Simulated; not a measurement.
# C6H7N (4-methylpyridine): BLYP/6-31G(d) (spherical functions)

Aim: the vertical singlet–triplet gap of C6H7N (4-methylpyridine) at BLYP/6-31G* (spherical functions), from 2 runs. 

The results are computed with an electronic-structure code.

48 further runs of the same task are left out: 48 set aside as unsound or not needed. Runs told in other sessions of the task aren't counted.

### Step 1. Starting point

The species is C6H7N (14 atoms), meant as a singlet with charge 0. SMILES: `Cc1ccncc1`. The shape is that of a PBE0-D4/def2-TZVP optimisation.

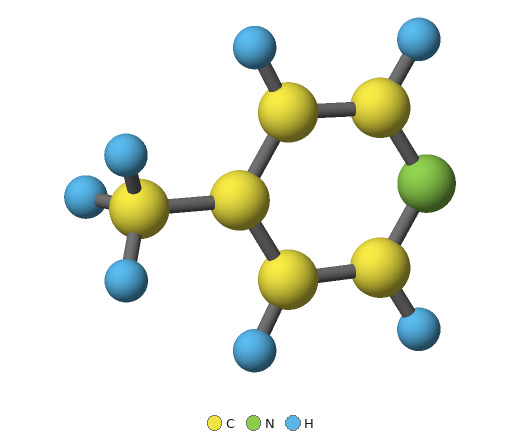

The structure, seen from a chosen angle (carbon yellow, nitrogen green, hydrogen blue).

### Step 2. The energy at BLYP/6-31G(d) (spherical functions)

Contents of input.yaml:

```yaml
crystal:
  periodic: [false, false, false]
  atoms:
    - {symbol: C, position_ang: [0.541870, -1.232740, 1.488780]}
    - {symbol: C, position_ang: [0.150090, -0.318230, 0.372420]}
    - {symbol: C, position_ang: [-0.655680, -0.749850, -0.674620]}
    - {symbol: C, position_ang: [-1.013820, 0.143300, -1.671650]}
    - {symbol: "N", position_ang: [-0.630010, 1.414730, -1.698780]}
    - {symbol: C, position_ang: [0.142690, 1.825770, -0.699580]}
    - {symbol: C, position_ang: [0.554800, 1.011070, 0.342840]}
    - {symbol: H, position_ang: [0.605970, -2.268320, 1.150840]}
    - {symbol: H, position_ang: [-0.200610, -1.195020, 2.291820]}
    - {symbol: H, position_ang: [1.503460, -0.947210, 1.918320]}
    - {symbol: H, position_ang: [-1.001930, -1.776910, -0.717720]}
    - {symbol: H, position_ang: [-1.642380, -0.185140, -2.495360]}
    - {symbol: H, position_ang: [0.455190, 2.866310, -0.732270]}
    - {symbol: H, position_ang: [1.190340, 1.412240, 1.124970]}
basis:
  gaussian:
    orbitals: 6-31G_st_-spherical.json
output:
  orbitals: {seedname: orbitals}
hamiltonian:
  xc: {name: BLYP}
accuracy: high
```

The basis set 6-31G* is read from a file made from the Basis Set Exchange's data (not shown).

Command:

```bash
$ dft run input.yaml --threads 1 --pin off --max-ram 3480MiB --events-out events.jsonl --progress --plain --runs-dir runs
```

The log of the run:

```text
Warning: RAYON_NUM_THREADS=1 ignored (pool sized by the plan → 1); use --threads N
Functional definition: BLYP
  name "BLYP"
  parameter beta = 0.0042
  parameter a = 0.04918
  parameter b = 0.132
  parameter c = 0.2533
  parameter d = 0.349
  exchange = b88_x(beta = beta)
  correlation = lyp_c(a = a, b = b, c = c, d = d)
2824 factors; integrals over basis functions are off by at most 3.2e-9 eV
mean field evaluation 1: about -7810.7397 eV, gradient 6.6e1 eV
mean field evaluation 2: about -7800.5216 eV, gradient 9.1e1 eV
mean field evaluation 4: about -7822.0597 eV, gradient 8.6e0 eV
mean field evaluation 8: about -7822.2196 eV, gradient 1.8e-1 eV
mean field evaluation 16: about -7822.2197 eV, gradient 5.4e-5 eV
mean field -7822.21965302 eV, -287.4612701574 hartree, gradient 1.6e-8 eV, S^2 0.000000; 0 other end points of the search recorded, 0 dependent functions left out
reference -7822.21970753 eV, -287.4612721609 hartree; 25, 25 occupied and 87, 87 virtual orbitals, 2824 factors
Total energy: -7822.21970753 eV, -287.4612721609 hartree
```

Run time: 14 s. Hardware: 1 thread of Arm Neoverse V1, shared host; peak memory 0.38 GiB.

### Step 3. The triplet at the same level

Edit input.yaml of step 2 so:

```diff
@@ -7,3 +7,3 @@
     - {symbol: C, position_ang: [-1.013820, 0.143300, -1.671650]}
-    - {symbol: "N", position_ang: [-0.630010, 1.414730, -1.698780]}
+    - {symbol: N, position_ang: [-0.630010, 1.414730, -1.698780]}
     - {symbol: C, position_ang: [0.142690, 1.825770, -0.699580]}
@@ -20,4 +20,6 @@
     orbitals: 6-31G_st_-spherical.json
-output:
-  orbitals: {seedname: orbitals}
+total_charge: 0
+magnetization:
+  spin_polarized: true
+  initial_magnetization: 2
 hamiltonian:
@@ -25 +27,3 @@
 accuracy: high
+output:
+  orbitals: {seedname: orbitals}
```

The basis set 6-31G* is read from a file made from the Basis Set Exchange's data (not shown).

Command:

```bash
$ dft run input.yaml --threads 1 --pin off --max-ram 3480MiB --events-out events.jsonl --progress --plain --runs-dir runs
```

The log of the run, shortened:

```text
Warning: RAYON_NUM_THREADS=1 ignored (pool sized by the plan → 1); use --threads N
[... 2 set-up lines as earlier in the session ...]
[...]
2824 factors; integrals over basis functions are off by at most 3.2e-9 eV
[...]
mean field -7817.84840677 eV, -287.3006298207 hartree, gradient 1.3e-8 eV, S^2 2.007500; 20 other end points of the search recorded, 0 dependent functions left out
reference -7817.84846175 eV, -287.3006318414 hartree; 26, 24 occupied and 86, 88 virtual orbitals, 2824 factors
Total energy: -7817.84846175 eV, -287.3006318414 hartree
```

Run time: 2.2 min. Hardware: 1 thread of Arm Neoverse V1, shared host; peak memory 0.5 GiB.

### Step 4. Outcome

Level: BLYP/6-31G* (spherical functions).

| quantity | value |
| --- | --- |
| singlet: total energy | -287.46127 Eh |
| singlet: HOMO energy | -5.26 eV |
| singlet: LUMO energy | -0.98 eV |
| singlet: HOMO–LUMO gap | 4.28 eV |
| triplet: total energy | -287.30063 Eh |
| triplet: HOMO energy (highest over α and β) | -1.39 eV |
| triplet: ⟨S²⟩ | 2.007 |
| vertical energy of the triplet above the singlet | 4.371 eV |

In words: At this shape the triplet lies 4.37 eV (422 kJ/mol) above the singlet.
